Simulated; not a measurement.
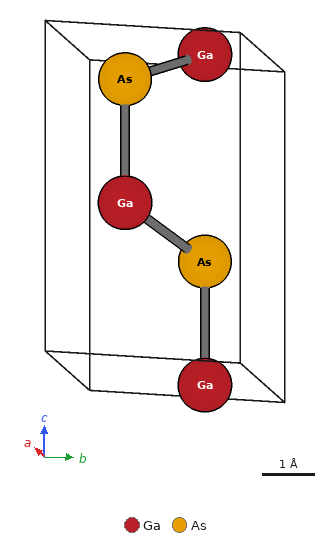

**Figure 1.** The structure (ball-and-stick view of the cell of the calculation, seen at an oblique angle). Near neighbours in the crystal (not all of them lie inside the picture): Ga has 4 As at 2.45 to 2.46 Å; As has 4 Ga at 2.45 to 2.46 Å.

**GaAs: single-point calculation**

System: GaAs (P6₃mc, 4 atoms in the cell).
Method: DFT, PBE, plane waves, PAW, no spin polarisation.

The structure was built on a prototype by a generator. Some settings of this run were made unusual or wrong on purpose. The geometry comes from this level: r2SCAN.

Log
```
Engine: dft, x86_64-unknown-linux-gnu
Pseudopotentials: kind: paw
Pseudopotential: Ga, paw, valence charge 13, recommended cutoff 420 eV (normal), Ga.paw
Pseudopotential: As, paw, valence charge 15, recommended cutoff 420 eV (normal), As.paw
Functional definition: PBE
  parameter kappa = 0.804
  parameter beta = 0.06672455060314922
  exchange = pbe_x(kappa = kappa, mu = beta*pi^2/3)
  correlation = pbe_c(beta = beta)
Crystal: 4 atoms, lattice volume = 90.983 Å³
Basis set: ecut = 420 eV, 1763 PW (Γ)
Bands: 34, of which v1, the nominal top of the filled ones, is band 28 counted from 1 (27 counted from 0)
Symmetry: 12 space group operations
Space group: P63mc (ITA 186), of the structure as read, at distance tolerance 4.5e-5 Å
k-points: 21 of 144 (time reversal used)
Non-local potential: Ga, projectors of the file, l = 0: 2, l = 1: 2, l = 2: 3, l = 3: 1
Non-local potential: As, projectors of the file, l = 0: 2, l = 1: 2, l = 2: 3, l = 3: 1
PAW form: soft (Blöchl's): semilocal exchange-correlation on the pseudo side does not see the compensation charge
PAW one-centre angular grid: Ga, 590 points (default); XC on 64 Gauss nodes
PAW one-centre angular grid: As, 590 points (default); XC on 64 Gauss nodes
Initial density: superposition of atomic densities (neutral atoms: chi_scale 0, normalization atom), corrected by the library's trained network
Initial wavefunctions: pseudopotential atomic-orbital guess
Functional: x = pbe(κ = 0.804, μ = 0.2195149727645171), c = pbe(β = 0.06672455060314922)
SCF iter   1: F=—  HF=-17279.620069 eV  |F-HF|=—  |Δ(HF+E_count)|=         —  Δρ=1.46e-3  dr2=2.90e-3  ethr=1.77e-3  ⟨swp⟩=4.8  Hψ=2370  notcnv=0  defer=67
preconditioner: auto → Resta (q_TF=auto, 2.516 Å⁻¹)  ε∞=3.6  [insulator: Δε(μ)=0.458 eV  Ē_g=14.626 eV  n_scr=22 (ndim 8)  ℏωp=23.4 eV  f_vac=0.084  ε∞_Penn≈3.6]
SCF iter   2: F=—  HF=-17279.617778 eV  |F-HF|=—  |Δ(HF+E_count)|=   2.29e-3  Δρ=7.77e-4  dr2=6.54e-4  ethr=5.18e-6  ⟨swp⟩=2.0  Hψ=1304  notcnv=0  defer=82
SCF iter   3: F=—  HF=-17279.617684 eV  |F-HF|=—  |Δ(HF+E_count)|=   9.32e-5  Δρ=3.53e-4  dr2=1.65e-4  ethr=1.17e-6  ⟨swp⟩=2.0  Hψ=1103  notcnv=0  defer=82
SCF iter   4: F=—  HF=-17279.617720 eV  |F-HF|=—  |Δ(HF+E_count)|=   3.56e-5  Δρ=1.44e-4  dr2=1.94e-5  ethr=2.95e-7  ⟨swp⟩=2.0  Hψ=869  notcnv=0  defer=73
SCF iter   5: F=—  HF=-17279.617736 eV  |F-HF|=—  |Δ(HF+E_count)|=   1.59e-5  Δρ=4.40e-5  dr2=1.86e-6  ethr=3.47e-8  ⟨swp⟩=2.0  Hψ=1061  notcnv=0  defer=31
SCF iter   6: F=—  HF=-17279.617736 eV  |F-HF|=—  |Δ(HF+E_count)|=   3.27e-7  Δρ=7.29e-6  dr2=4.91e-8  ethr=3.32e-9  ⟨swp⟩=2.0  Hψ=1061  notcnv=0  defer=31
SCF iter   7: F=—  HF=-17279.617736 eV  |F-HF|=—  |Δ(HF+E_count)|=   7.32e-8  Δρ=1.44e-6  dr2=1.69e-9  ethr=8.77e-11  ⟨swp⟩=2.0  Hψ=1271  notcnv=0  defer=31
SCF iter   8: F=—  HF=-17279.617736 eV  |F-HF|=—  |Δ(HF+E_count)|=  1.56e-10  Δρ=5.80e-7  dr2=2.96e-10  ethr=3.02e-12  ⟨swp⟩=2.0  Hψ=1271  notcnv=0  defer=31
SCF iter   9: F=—  HF=-17279.617736 eV  |F-HF|=—  |Δ(HF+E_count)|=   1.19e-9  Δρ=1.48e-7  dr2=2.78e-11  ethr=1.00e-12  ⟨swp⟩=2.0  Hψ=1260  notcnv=0  defer=31
SCF iter  10: F=-17279.617736 eV  HF=-17279.617736 eV  |F-HF|=7.28e-12  |Δ(HF+E_count)|=  1.16e-10  Δρ=2.62e-8  dr2=1.08e-12  ethr=1.00e-12  ⟨swp⟩=8.7  Hψ=2269  notcnv=0
SCF 1 converged in 10 iterations: F = -17279.617736 eV  dr2 = 1.08e-12
  greatest PAW one-centre occupation: 0.999 electrons in one spin orbital (limit 2), on the As atom at site 3 (counted from 0), in its partial waves of l = 2
```

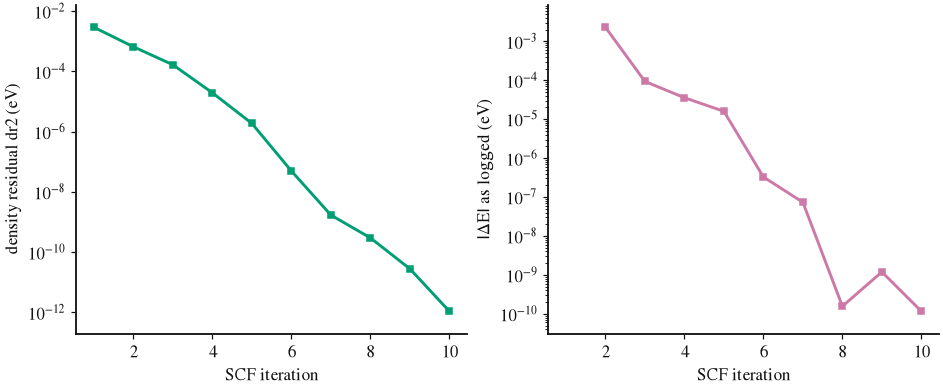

**Figure 2.** Convergence of the self-consistent field: density residual dr2 and size of the energy change against the SCF iteration. The residual falls at every step.

```
Optics k sum: 0 of 21 k-points
Optics k sum: 2 of 21 k-points
Optics k sum: 3 of 21 k-points
Optics k sum: 4 of 21 k-points
Optics k sum: 5 of 21 k-points
Optics k sum: 6 of 21 k-points
Optics k sum: 7 of 21 k-points
Optics k sum: 8 of 21 k-points
Optics k sum: 9 of 21 k-points
Optics k sum: 10 of 21 k-points
Optics k sum: 11 of 21 k-points
Optics k sum: 12 of 21 k-points
Optics k sum: 13 of 21 k-points
Optics k sum: 14 of 21 k-points
Optics k sum: 15 of 21 k-points
Optics k sum: 16 of 21 k-points
Optics k sum: 17 of 21 k-points
Optics k sum: 18 of 21 k-points
Optics k sum: 19 of 21 k-points
Optics k sum: 20 of 21 k-points
Optics k sum: 21 of 21 k-points
Optics k sum: 0 of 21 k-points
Optics k sum: 2 of 21 k-points
Optics k sum: 3 of 21 k-points
Optics k sum: 4 of 21 k-points
Optics k sum: 5 of 21 k-points
Optics k sum: 6 of 21 k-points
Optics k sum: 7 of 21 k-points
Optics k sum: 8 of 21 k-points
Optics k sum: 9 of 21 k-points
Optics k sum: 10 of 21 k-points
Optics k sum: 11 of 21 k-points
Optics k sum: 12 of 21 k-points
Optics k sum: 13 of 21 k-points
Optics k sum: 14 of 21 k-points
Optics k sum: 15 of 21 k-points
Optics k sum: 16 of 21 k-points
Optics k sum: 17 of 21 k-points
Optics k sum: 18 of 21 k-points
Optics k sum: 19 of 21 k-points
Optics k sum: 20 of 21 k-points
Optics k sum: 21 of 21 k-points
SCF converged after 10 iterations
Free energy (F): -17279.617736 eV
Harris-Foulkes:  -17279.617736 eV  (|F-HF|=7.28e-12)
Internal energy: -17279.617736 eV  (E = F + TS)
E sigma→0 (E₀):  -17279.617736 eV
Fermi energy:    8.192518 eV
--- Per-component energies (eV) ---
  E_band       = -628.206355
  E_kinetic    = 438.686085
  E_local      = -7865.804171  (includes V_loc(G=0)·N_el)
  E_nonlocal   = -491.345220
  E_hartree    = 3962.363288
  E_xc         = -296.738738
  E_vxc        = -274.740604  (∫ρ·V_xc dr)
  E_paw        = -7648.910030  (= ΣΔE_a)
  E_vpaw       = -359.728812  (= ΣTr[D̂ρ^β])
  E_aug_tail   = -0.000241  (compensation charges beyond the density's cutoff)
  E_ewald      = -5377.868709
  E_smearing   = -0.000000  (= −TS)
  E_closure    = -0.000000  (closes the sum)
  Σ components = -17279.617736   (vs F -17279.617736, Δ=0.00e0)
--- Band table (eV; the first three rows and the last of 21) ---
  k-point 0: bands = ["-27.0280", "-27.0278", "-27.0235", "-27.0235", "-27.0229", "-27.0229", "-27.0145", "-27.0145", "-27.0140", "-27.0140", "-6.7664", "-6.6883", "-6.6839", "-6.6839", "-6.6712", "-6.6712", "-6.6167", "-6.6167", "-6.6048", "-6.6048", "-4.5934", "-2.8632", "1.4825", "6.9443", "6.9443", "8.0030", "8.1925", "8.1925", "8.6576", "8.8967", "11.6761", "11.6761", "12.0501", "13.5814"]
  k-point 1: bands = ["-27.0280", "-27.0279", "-27.0234", "-27.0234", "-27.0230", "-27.0230", "-27.0144", "-27.0144", "-27.0141", "-27.0141", "-6.7559", "-6.7009", "-6.6824", "-6.6824", "-6.6734", "-6.6734", "-6.6147", "-6.6147", "-6.6062", "-6.6062", "-4.4146", "-3.2437", "2.2176", "6.0566", "7.0897", "7.0897", "7.9567", "7.9567", "9.0916", "9.9401", "11.9105", "11.9105", "12.1752", "13.1990"]
  k-point 2: bands = ["-27.0279", "-27.0279", "-27.0232", "-27.0232", "-27.0232", "-27.0232", "-27.0142", "-27.0142", "-27.0142", "-27.0142", "-6.7294", "-6.7294", "-6.6783", "-6.6783", "-6.6783", "-6.6783", "-6.6101", "-6.6101", "-6.6101", "-6.6101", "-3.9141", "-3.9141", "3.9253", "3.9253", "7.4814", "7.4814", "7.4814", "7.4814", "9.6244", "9.6244", "12.4918", "12.4918", "12.4918", "12.4918"]
  k-point 20: bands = ["-27.0272", "-27.0272", "-27.0232", "-27.0232", "-27.0230", "-27.0230", "-27.0138", "-27.0138", "-27.0138", "-27.0138", "-6.7793", "-6.7793", "-6.6569", "-6.6569", "-6.6556", "-6.6556", "-6.6135", "-6.6135", "-6.6131", "-6.6131", "-2.2674", "-2.2674", "1.4661", "1.4661", "4.3510", "4.3510", "6.4423", "6.4423", "10.2386", "10.2386", "12.9288", "12.9288", "14.3917", "14.3917"]
```

This output came from the following input.

The input
```yaml
crystal:
  lattice:
    - [3.9943924372, 0.0, 0.0]
    - [-1.9971962186, 3.4592453233, 0.0]
    - [0.0, 0.0, 6.5845663397]
  atoms:
    - { symbol: Ga, position: [0.3333333333, 0.6666666667, 0.0005888395] }
    - { symbol: Ga, position: [0.6666666667, 0.3333333333, 0.5005888395] }
    - { symbol: As, position: [0.3333333333, 0.6666666667, 0.3744111605] }
    - { symbol: As, position: [0.6666666667, 0.3333333333, 0.8744111605] }
kpoints:
  mp_grid: { grid: [6, 6, 4] }
hamiltonian:
  xc: pbe
scf:
  occupations: { method: fixed }
output:
  optics:
    e_range: [0, 15]
    de: 0.1
    sigma: 5
    scissors: 0
    scheme: fermi_dirac
```

Launch command:
```bash
dft run input.yaml --threads 4 --pin off --max-ram 3686MiB --backend cpu --events-out ev --progress --plain --runs-dir out
```

What the run reported

```csv
quantity,value
outcome,converged
space group (tolerance 0.01 Å),P6₃mc (186)
electrons treated,56
free energy,−17279.6177 eV
Fermi energy,8.193 eV
gap on the k-point mesh,0.47 eV
hardware,"4 threads of AMD EPYC (Zen 3), 192 GiB of memory available, shared host"
wall time,17 s (CPU time 61 s)
peak memory,0.62 GiB
```

Diagnosis

Some settings of this run were drawn to be unusual or wrong. It converged; results that depend on the unusual settings are not reference values.
